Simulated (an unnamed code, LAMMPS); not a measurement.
# Molecular dynamics of liquid K2CO3 at 1190 K (102 atoms), part 2 of 3

How do the atoms of liquid K2CO3 at 1190 K (102 atoms) move, and what local order do they keep?

unnamed code; Kohn-Sham DFT, PBE, PAW (set soft_2), plane waves.

The cell: 17 C, 51 O and 34 K. The network of bonds at the start is that of the classical potential that made the cell. Only the Γ point is sampled, in a cell whose shortest periodic width is 13 Å.

So far. Step 3 (Single point at the start): Neighbours are counted within 3.23 Å (O-K), 1.73 Å (O-C).

### 4. Dynamics started at 1190 K

Without a thermostat the total energy must stay constant, which tests forces and time step. The time step is 1.0 fs.

Contents of input.yaml:

```yaml
crystal:
  lattice:
    - [12.7103, 0.0, 0.0]
    - [0.0, 12.7103, 0.0]
    - [0.0, 0.0, 12.7103]
  atoms:
    [... the 102 atom lines of step 3 ...]
kpoints:
  mp_grid: { grid: [1, 1, 1] }
hamiltonian:
  xc: pbe
scf:
  occupations: { method: fermi_dirac, width: 0.103 }
output:
  forces: true
md:
  timestep: 1.0
  n_steps: 140
  ensemble: nve
  temperature: 1190
  initial_velocities: maxwell_boltzmann
  seed: 9372
```

Launch:

```sh
dft run input.yaml --threads 4 --pin off --max-ram 8192MiB --backend cpu --events-out ev --progress --plain --runs-dir out
```

Numbers of over 12 decimals in the logs are rounded to 6 here.

Output:

```text
Warning: md: disabling space-group detection — thermal motion breaks the input geometry's symmetry, so no spatial operation reduces the k-mesh or symmetrises the density; time reversal is kept, so that k and −k are solved as one point where they differ and the mesh holds both, and exact exchange and, on two spinor components, a DFT+U term hold to it where the run has them: [...]
[...]
Crystal: 102 atoms, lattice volume = 2053.371 Å³
Basis set: ecut = 420 eV, 40243 PW (Γ), exchange–correlation on 180×180×180 points (8 copies of the dense FFT grid, shifted against one another)
Bands: 443, of which v1, the nominal top of the filled ones, is band 340 counted from 1 (339 counted from 0)
Symmetry: 1 space group operations
k-points: 1
[...]
SCF iter   1: F=—  HF=-85514.778270 eV  |F-HF|=—  |Δ(HF+E_count)|=         —  Δρ=2.98e-3  dr2=3.39e-1  ethr=1.77e-3  ⟨swp⟩=6.0  Hψ=1965  notcnv=0  defer=53
[...]
SCF iter  11: F=-85514.721024 eV  HF=-85514.721024 eV  |F-HF|=1.14e-8  |Δ(HF+E_count)|=   3.09e-8  Δρ=6.98e-7  dr2=1.13e-8  ethr=1.47e-11  ⟨swp⟩=4.0  Hψ=1236  notcnv=0
SCF 1 converged in 11 iterations: F = -85514.721024 eV  dr2 = 1.13e-8
[...]
md step     0: t =     0.00 fs  T =  1190.0 K  F+E_penalty+E_count = -85514.72102356 eV  E_kin = 15.535759 eV  conserved = -85499.18526429 eV  (11 SCF iters)
[...]
md step     1: t =     1.00 fs  T =  1233.9 K  F+E_penalty+E_count = -85515.31349442 eV  E_kin = 16.109496 eV  conserved = -85499.20399853 eV  (9 SCF iters)
[...]
md step     2: t =     2.00 fs  T =  1330.1 K  F+E_penalty+E_count = -85516.59517603 eV  E_kin = 17.365160 eV  conserved = -85499.23001629 eV  (9 SCF iters)
md step     3: t =     3.00 fs  T =  1448.7 K  F+E_penalty+E_count = -85518.16244269 eV  E_kin = 18.912726 eV  conserved = -85499.24971640 eV  (9 SCF iters)
md step     4: t =     4.00 fs  T =  1565.0 K  F+E_penalty+E_count = -85519.69027583 eV  E_kin = 20.431710 eV  conserved = -85499.25856536 eV  (9 SCF iters)
md step     5: t =     5.00 fs  T =  1666.0 K  F+E_penalty+E_count = -85521.01036809 eV  E_kin = 21.750383 eV  conserved = -85499.25998495 eV  (7 SCF iters)
md step     6: t =     6.00 fs  T =  1747.3 K  F+E_penalty+E_count = -85522.07033130 eV  E_kin = 22.811056 eV  conserved = -85499.25927541 eV  (5 SCF iters)
md step     7: t =     7.00 fs  T =  1807.7 K  F+E_penalty+E_count = -85522.85850307 eV  E_kin = 23.599414 eV  conserved = -85499.25908877 eV  (5 SCF iters)
md step     8: t =     8.00 fs  T =  1846.1 K  F+E_penalty+E_count = -85523.36046802 eV  E_kin = 24.100701 eV  conserved = -85499.25976738 eV  (5 SCF iters)
md step     9: t =     9.00 fs  T =  1860.4 K  F+E_penalty+E_count = -85523.54866574 eV  E_kin = 24.287377 eV  conserved = -85499.26128871 eV  (5 SCF iters)
md step    10: t =    10.00 fs  T =  1847.5 K  F+E_penalty+E_count = -85523.38253011 eV  E_kin = 24.119683 eV  conserved = -85499.26284667 eV  (10 SCF iters)
md step    11: t =    11.00 fs  T =  1804.6 K  F+E_penalty+E_count = -85522.82208449 eV  E_kin = 23.559723 eV  conserved = -85499.26236111 eV  (5 SCF iters)
md step    12: t =    12.00 fs  T =  1731.2 K  F+E_penalty+E_count = -85521.85876006 eV  E_kin = 22.600722 eV  conserved = -85499.25803833 eV  (5 SCF iters)
md step    13: t =    13.00 fs  T =  1631.0 K  F+E_penalty+E_count = -85520.54237882 eV  E_kin = 21.292569 eV  conserved = -85499.24980979 eV  (5 SCF iters)
md step    14: t =    14.00 fs  T =  1512.4 K  F+E_penalty+E_count = -85518.98372082 eV  E_kin = 19.744611 eV  conserved = -85499.23910944 eV  (5 SCF iters)
md step    15: t =    15.00 fs  T =  1386.9 K  F+E_penalty+E_count = -85517.33469921 eV  E_kin = 18.106911 eV  conserved = -85499.22778834 eV  (5 SCF iters)
md step    16: t =    16.00 fs  T =  1267.2 K  F+E_penalty+E_count = -85515.76093040 eV  E_kin = 16.543567 eV  conserved = -85499.21736332 eV  (5 SCF iters)
md step    17: t =    17.00 fs  T =  1165.0 K  F+E_penalty+E_count = -85514.41804641 eV  E_kin = 15.209179 eV  conserved = -85499.20886777 eV  (5 SCF iters)
md step    18: t =    18.00 fs  T =  1090.1 K  F+E_penalty+E_count = -85513.43494595 eV  E_kin = 14.232005 eV  conserved = -85499.20294077 eV  (5 SCF iters)
md step    19: t =    19.00 fs  T =  1049.6 K  F+E_penalty+E_count = -85512.90293676 eV  E_kin = 13.702997 eV  conserved = -85499.19994024 eV  (5 SCF iters)
md step    20: t =    20.00 fs  T =  1047.0 K  F+E_penalty+E_count = -85512.86942756 eV  E_kin = 13.669445 eV  conserved = -85499.19998257 eV  (10 SCF iters)
md step    21: t =    21.00 fs  T =  1082.5 K  F+E_penalty+E_count = -85513.33560444 eV  E_kin = 14.132639 eV  conserved = -85499.20296514 eV  (5 SCF iters)
md step    22: t =    22.00 fs  T =  1152.7 K  F+E_penalty+E_count = -85514.25781928 eV  E_kin = 15.049206 eV  conserved = -85499.20861356 eV  (5 SCF iters)
md step    23: t =    23.00 fs  T =  1251.3 K  F+E_penalty+E_count = -85515.55196198 eV  E_kin = 16.335408 eV  conserved = -85499.21655352 eV  (5 SCF iters)
[...]
md step   133: t =   133.00 fs  T =  1678.2 K  F+E_penalty+E_count = -85521.17941569 eV  E_kin = 21.909198 eV  conserved = -85499.27021744 eV  (5 SCF iters)
md step   134: t =   134.00 fs  T =  1621.9 K  F+E_penalty+E_count = -85520.44396134 eV  E_kin = 21.174531 eV  conserved = -85499.26943012 eV  (6 SCF iters)
md step   135: t =   135.00 fs  T =  1536.5 K  F+E_penalty+E_count = -85519.31728570 eV  E_kin = 20.059779 eV  conserved = -85499.25750674 eV  (5 SCF iters)
md step   136: t =   136.00 fs  T =  1437.9 K  F+E_penalty+E_count = -85518.00870290 eV  E_kin = 18.771540 eV  conserved = -85499.23716322 eV  (5 SCF iters)
md step   137: t =   137.00 fs  T =  1350.5 K  F+E_penalty+E_count = -85516.84871824 eV  E_kin = 17.631773 eV  conserved = -85499.21694517 eV  (6 SCF iters)
md step   138: t =   138.00 fs  T =  1298.3 K  F+E_penalty+E_count = -85516.15689731 eV  E_kin = 16.949350 eV  conserved = -85499.20754718 eV  (6 SCF iters)
md step   139: t =   139.00 fs  T =  1292.0 K  F+E_penalty+E_count = -85516.08167997 eV  E_kin = 16.867240 eV  conserved = -85499.21444006 eV  (5 SCF iters)
[...]
md step   140: t =   140.00 fs  T =  1324.5 K  F+E_penalty+E_count = -85516.52270859 eV  E_kin = 17.291101 eV  conserved = -85499.23160741 eV  (10 SCF iters)
SCF converged after 10 iterations
Free energy (F): -85516.522709 eV
[...]
Internal energy: -85516.519129 eV  (E = F + TS)
E sigma→0 (E₀):  -85516.520919 eV
Entropy (-TS):   -0.003579 eV (-0.035 meV/atom)
Fermi energy:    4.326706 eV
[...]
--- Forces (eV/Å), atoms counted from 1 ---
  atom   1  C      0.85247619    -0.82508214     4.94796009
  atom   2  O      1.04356978    -0.38938167    -0.82134043
  atom   3  O     -1.66803344     0.72520730    -0.77442827
  atom   4  O     -0.84895490    -0.98530418    -2.39340081
  atom   5  C     -1.42598945     0.73480639    -3.50854196
  atom   6  O      1.03574414    -1.41197948     0.76747497
  atom   7  O      0.49643335     0.31885622     0.93104014
  atom   8  O      0.29923511     0.13912677     1.04170920
  atom   9  C      3.50408311    -5.82206899    -3.05939834
  atom  10  O      3.62055037     5.17247628    -0.02814531
  atom  11  O     -1.75354668     1.82360633     1.33350508
  atom  12  O     -4.67734098    -0.89127243     2.82336664
  atom  13  C     -2.67087119     1.90045464    -0.38108376
  atom  14  O     -0.60812945    -0.94121483    -1.79063536
[...]
atom 101  K     -0.61278450     0.67238288     0.43894128
  atom 102  K      0.02968587    -0.35549566     0.05907506
  max |Σ_I F_I| component: 7.46e-5 eV/Å
--- MD trajectory: 140 steps, t = 0.0 → 140.0 fs ---
  final state: T = 1324.5 K   F+E_penalty+E_count = -85516.52270859 eV   E_kin = 17.291101 eV
  conserved energy: peak-to-peak 9.140e-2 eV (8.961e-4 eV/atom) over 140.0 fs
```

It took 35 min on 4 threads of Arm Neoverse V2, shared host; peak memory 2.9 GiB.

The program notes that it switched symmetry off.

Rows from the run:

| time (fs) | T (K) | potential (meV/atom) | conserved (meV/atom) |
| --- | --- | --- | --- |
| 0.0 | 1190 | 0.0 | 0.00 |
| 9.0 | 1860 | -86.5 | -0.75 |
| 19.0 | 1050 | 17.8 | -0.14 |
| 28.0 | 1796 | -78.4 | -0.84 |
| 37.0 | 1364 | -22.7 | -0.44 |
| 47.0 | 1552 | -46.9 | -0.60 |
| 56.0 | 1253 | -8.5 | -0.37 |
| 65.0 | 1534 | -44.7 | -0.63 |
| 75.0 | 1665 | -61.5 | -0.77 |
| 84.0 | 1369 | -23.3 | -0.36 |
| 93.0 | 1730 | -69.8 | -0.65 |
| 103.0 | 1353 | -21.2 | -0.32 |
| 112.0 | 1817 | -81.1 | -0.80 |
| 121.0 | 1142 | 5.9 | -0.22 |
| 131.0 | 1698 | -65.7 | -0.68 |
| 140.0 | 1324 | -17.7 | -0.45 |

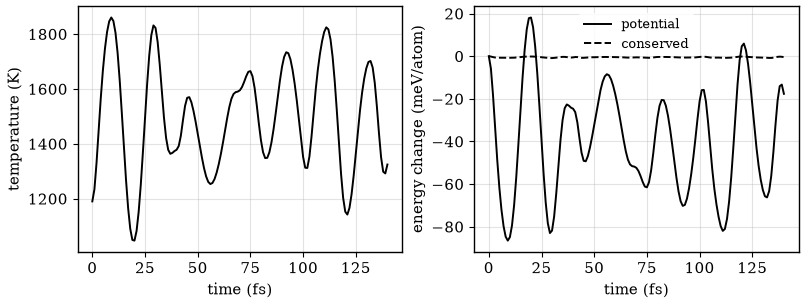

Temperature and energies against time.

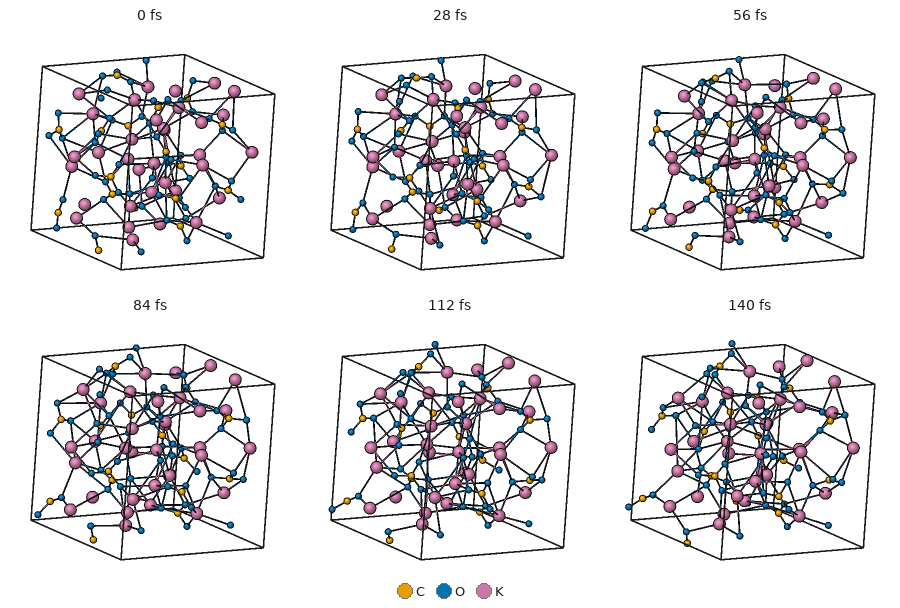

6 frames of the run. Bonds to atoms that aren't drawn are left out.

Mean square displacement from the first frame to the last: C 0.44 Å², O 0.98 Å², K 0.70 Å².

The mean square displacement by time lag:

| time lag (fs) | C (Å²) | K (Å²) | O (Å²) |
| --- | --- | --- | --- |
| 1.0 | 4.3e-4 | 6.9e-5 | 2.5e-4 |
| 6.0 | 0.0140 | 0.00248 | 0.00843 |
| 12.0 | 0.0422 | 0.00986 | 0.0291 |
| 18.0 | 0.0603 | 0.0219 | 0.0530 |
| 21.0 | 0.0626 | 0.0297 | 0.0645 |
| 26.0 | 0.0604 | 0.0449 | 0.0838 |
| 32.0 | 0.0580 | 0.0668 | 0.111 |
| 38.0 | 0.0628 | 0.0922 | 0.146 |
| 44.0 | 0.0782 | 0.121 | 0.189 |
| 49.0 | 0.102 | 0.146 | 0.227 |
| 52.0 | 0.119 | 0.162 | 0.251 |
| 58.0 | 0.152 | 0.196 | 0.299 |
| 64.0 | 0.171 | 0.231 | 0.350 |
| 70.0 | 0.176 | 0.268 | 0.405 |

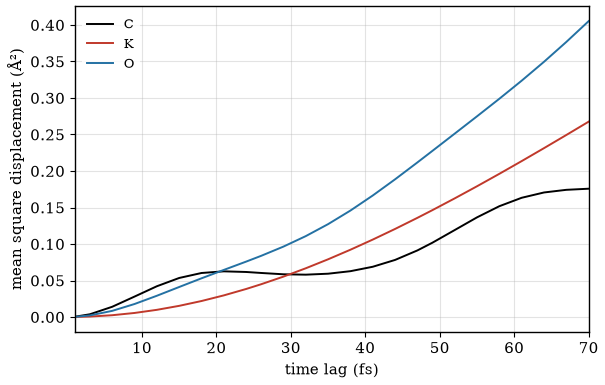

Mean square displacement, plotted against time lag.

Over the second half of 140 fs the temperature averages 1521 K with swings of 177 K r.m.s. The conserved energy stays within 0.90 meV/atom, peak to peak. From first frame to last O has the largest mean square displacement, 0.98 Å² at the end; the farthest move is 2.39 Å. The mean temperature of 1521 K lies well off the 1190 K of the input: without a thermostat, the energy that the start releases heats the cell. The count of bonds goes from 252 in the first frame to 252 in the last, by one set of cutoffs: 39 pairs passed out of them and 39 came within. The run spans 0.14 ps, too short for its means to be equilibrium values.

### 5. Local order late in the run

The g(r) is a mean over the second half; what follows it is taken at the last frame.

Bonds before and after, by the cutoffs listed below:

| pair | bonds before | bonds after | mean before (Å) | mean after (Å) | spread before (Å) | spread after (Å) |
| --- | --- | --- | --- | --- | --- | --- |
| O-K | 201 | 201 | 2.987 | 2.953 | 0.312 | 0.338 |
| O-C | 51 | 51 | 1.274 | 1.293 | 0.057 | 0.060 |

Density 1.9 g/cm³, 20.13 Å³ an atom.

Mean of 16 frames. Pair distribution functions g(r), in bins of 0.2 Å:

| r (Å) | total | O-O | O-K | O-C | K-K | K-C | C-C |
| --- | --- | --- | --- | --- | --- | --- | --- |
| 1.10 | 0.23 | 0.00 | 0.00 | 1.36 | 0.00 | 0.00 | 0.00 |
| 1.30 | 3.93 | 0.00 | 0.00 | 23.60 | 0.00 | 0.00 | 0.00 |
| 1.50 | 0.48 | 0.00 | 0.00 | 2.89 | 0.00 | 0.00 | 0.00 |
| 1.70 | 0.00 | 0.00 | 0.00 | 0.02 | 0.00 | 0.00 | 0.00 |
| 1.90 | 0.01 | 0.02 | 0.00 | 0.00 | 0.00 | 0.00 | 0.00 |
| 2.10 | 0.45 | 1.78 | 0.01 | 0.00 | 0.00 | 0.00 | 0.00 |
| 2.30 | 1.17 | 3.84 | 0.62 | 0.00 | 0.00 | 0.00 | 0.00 |
| 2.50 | 0.81 | 0.60 | 1.97 | 0.00 | 0.00 | 0.01 | 0.00 |
| 2.70 | 1.00 | 0.01 | 2.79 | 0.00 | 0.03 | 0.63 | 0.00 |
| 2.90 | 0.95 | 0.06 | 2.09 | 0.03 | 0.14 | 1.92 | 0.00 |
| 3.10 | 0.90 | 0.22 | 1.56 | 0.04 | 0.32 | 2.58 | 0.00 |
| 3.30 | 0.81 | 0.31 | 1.17 | 0.04 | 0.89 | 2.10 | 0.00 |
| 3.50 | 0.88 | 0.47 | 1.01 | 0.13 | 1.25 | 2.33 | 0.00 |
| 3.70 | 0.89 | 0.70 | 0.81 | 0.25 | 1.59 | 2.01 | 0.00 |
| 3.90 | 1.00 | 0.87 | 0.87 | 0.53 | 1.64 | 2.00 | 0.18 |
| 4.10 | 1.03 | 1.07 | 0.91 | 0.71 | 1.45 | 1.54 | 0.35 |
| 4.30 | 1.11 | 1.12 | 1.12 | 0.96 | 1.50 | 1.06 | 0.57 |
| 4.50 | 1.08 | 1.14 | 1.08 | 1.25 | 1.25 | 0.54 | 0.88 |
| 4.70 | 1.09 | 1.17 | 1.09 | 1.59 | 0.94 | 0.36 | 0.91 |
| 4.90 | 1.04 | 1.19 | 0.95 | 1.52 | 0.88 | 0.32 | 1.39 |
| 5.10 | 0.97 | 1.06 | 0.71 | 1.61 | 0.78 | 0.47 | 1.98 |
| 5.30 | 0.88 | 1.06 | 0.60 | 1.44 | 0.77 | 0.38 | 1.66 |
| 5.50 | 0.99 | 1.31 | 0.72 | 1.31 | 1.01 | 0.31 | 1.98 |
| 5.70 | 1.06 | 1.34 | 0.82 | 1.27 | 0.89 | 0.61 | 2.46 |
| 5.90 | 1.11 | 1.36 | 0.98 | 1.12 | 0.93 | 0.87 | 1.96 |
| 6.10 | 1.00 | 1.06 | 0.94 | 1.09 | 0.93 | 0.92 | 1.32 |
| 6.30 | 1.06 | 1.05 | 0.99 | 1.19 | 1.01 | 1.02 | 1.64 |

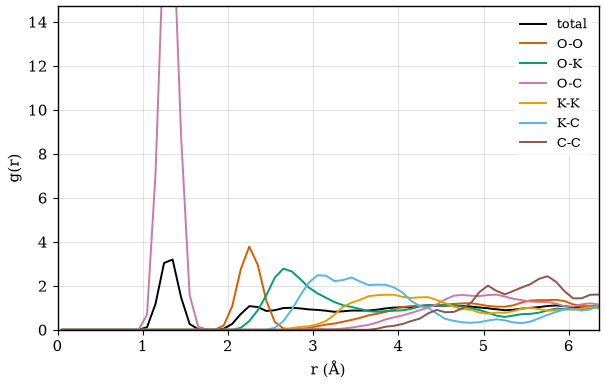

Pair distribution functions, lightly smoothed, with peaks cut at 14.

Bonds by pair of elements; cutoffs follow the first minimum of g(r), held within bounds set by covalent radii, and pairs that aren't listed don't count as bonded:

| pair A-B | cutoff (Å) | bonds | mean length (Å) | spread (Å) | shortest (Å) | B about A | A about B |
| --- | --- | --- | --- | --- | --- | --- | --- |
| O-K | 3.58 | 201 | 2.95 | 0.338 | 2.25 | 3.94 | 5.91 |
| O-C | 1.73 | 51 | 1.29 | 0.06 | 1.16 | 1 | 3 |

How many atoms have how many bonded neighbours:

| element | mean | 3 | 4 | 5 | 6 | 7 | 8 |
| --- | --- | --- | --- | --- | --- | --- | --- |
| C | 3 | 17 | 0 | 0 | 0 | 0 | 0 |
| K | 5.91 | 0 | 2 | 10 | 12 | 9 | 1 |
| O | 4.94 | 3 | 11 | 25 | 10 | 2 | 0 |

Bond angles, per cent of each kind in bins of 5°:

| angle (°) | O-K-O | K-O-K | C-O-K | O-C-O |
| --- | --- | --- | --- | --- |
| 40–45 | 4.9 | 0.0 | 0.0 | 0.0 |
| 45–50 | 2.5 | 0.3 | 0.0 | 0.0 |
| 50–55 | 1.6 | 1.6 | 0.5 | 0.0 |
| 55–60 | 0.6 | 0.9 | 0.5 | 0.0 |
| 60–65 | 0.8 | 2.2 | 2.0 | 0.0 |
| 65–70 | 1.6 | 4.1 | 2.5 | 0.0 |
| 70–75 | 4.1 | 7.6 | 5.0 | 0.0 |
| 75–80 | 4.7 | 7.9 | 7.0 | 0.0 |
| 80–85 | 7.5 | 9.2 | 8.5 | 0.0 |
| 85–90 | 6.7 | 9.5 | 9.0 | 0.0 |
| 90–95 | 6.7 | 7.9 | 7.0 | 0.0 |
| 95–100 | 5.3 | 5.4 | 7.5 | 0.0 |
| 100–105 | 5.5 | 6.7 | 4.5 | 0.0 |
| 105–110 | 7.1 | 6.0 | 5.5 | 2.0 |
| 110–115 | 5.5 | 3.5 | 5.5 | 27.5 |
| 115–120 | 4.7 | 2.2 | 2.5 | 27.5 |
| 120–125 | 4.5 | 3.2 | 2.5 | 31.4 |
| 125–130 | 4.9 | 2.9 | 6.0 | 9.8 |
| 130–135 | 3.1 | 2.2 | 5.0 | 0.0 |
| 135–140 | 3.5 | 1.9 | 2.0 | 2.0 |
| 140–145 | 2.2 | 2.5 | 2.5 | 0.0 |
| 145–150 | 3.5 | 1.9 | 4.5 | 0.0 |
| 150–155 | 1.0 | 1.6 | 3.0 | 0.0 |
| 155–160 | 1.0 | 2.9 | 3.5 | 0.0 |
| 160–165 | 1.0 | 1.9 | 1.0 | 0.0 |
| 165–170 | 1.6 | 2.5 | 1.5 | 0.0 |
| 170–175 | 0.4 | 1.3 | 1.0 | 0.0 |
| 175–180 | 0.2 | 0.3 | 0.5 | 0.0 |

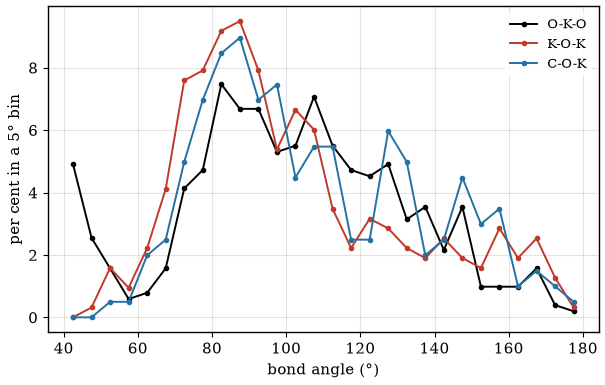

Distributions of the most common bond angles.

Bond angles (no mean is given where the spread exceeds 20°):

| angle | count | mean (°) | spread (°) |
| --- | --- | --- | --- |
| O-K-O | 509 | - | - |
| K-O-K | 316 | - | - |
| C-O-K | 201 | - | - |
| O-C-O | 51 | 119 | 5.6 |

Bond length by coordination (bonds to H left out):

| element | coordination | atoms | mean bond length (Å) |
| --- | --- | --- | --- |
| K | 4 | 2 | 2.84 |
| K | 5 | 10 | 2.91 |
| K | 6 | 12 | 2.98 |
| K | 7 | 9 | 2.95 |
| K | 8 | 1 | 3.11 |
| O | 3 | 3 | 2.31 |
| O | 4 | 11 | 2.46 |
| O | 5 | 25 | 2.62 |
| O | 6 | 10 | 2.72 |
| O | 7 | 2 | 2.85 |

For some of the pairs, g(r) has its first main peak near 2.3 Å (O-O), 2.7 Å (O-K) and 1.3 Å (O-C). Counting bonds as in the table, all C atoms have 3, 35 % of K atoms have 6 and 49 % of O atoms have 5 bonded neighbours.

(Continued in part 3 of 3.)

[Logs are printed without paths, hosts, clocks, repeated set-up lines and the standing remarks that a program may print on its own settings, such as how far it seeks lower states.]

[Hosts, paths, dates, database ids (printed as entryN), source tags and the programs' standing remarks are cut or masked in the printed files.]
